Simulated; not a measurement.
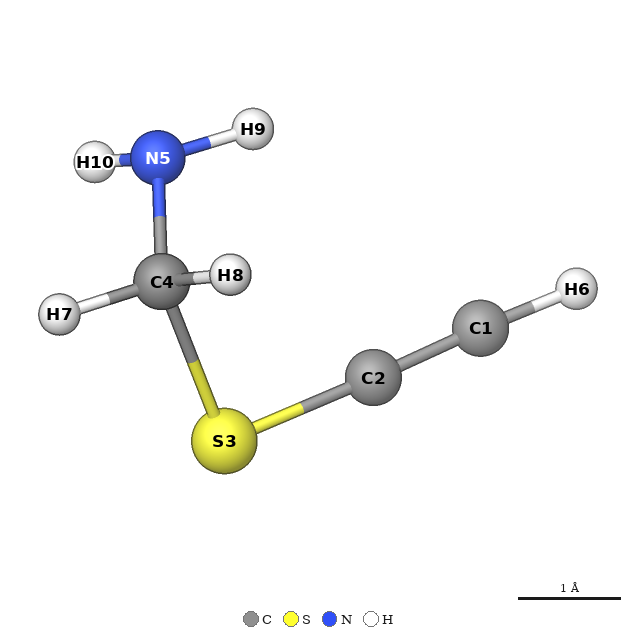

The view is orthographic, and the bar gives the scale. Computed geometry: PBE-D4/def2-SVP optimisation. No frequency run is at hand to confirm it as a minimum.

Give an XYZ file in the frame of the picture: x to the right, y up, z towards the viewer, origin at the mean of the atomic positions.

```xyz
10
C3H5NS
C    2.16  -0.52  -1.05
C    1.10  -1.00  -0.63
S   -0.36  -1.63  -0.09
C   -0.98  -0.06   0.87
N   -1.02   1.16   0.16
H    3.10  -0.13  -1.40
H   -1.98  -0.38   1.20
H   -0.30   0.01   1.75
H   -0.08   1.44  -0.16
H   -1.64   1.12  -0.66
```

Timing: the run behind this (10 atoms in its input) took 12 s on 4 threads (processor not recorded). The program was a development build.
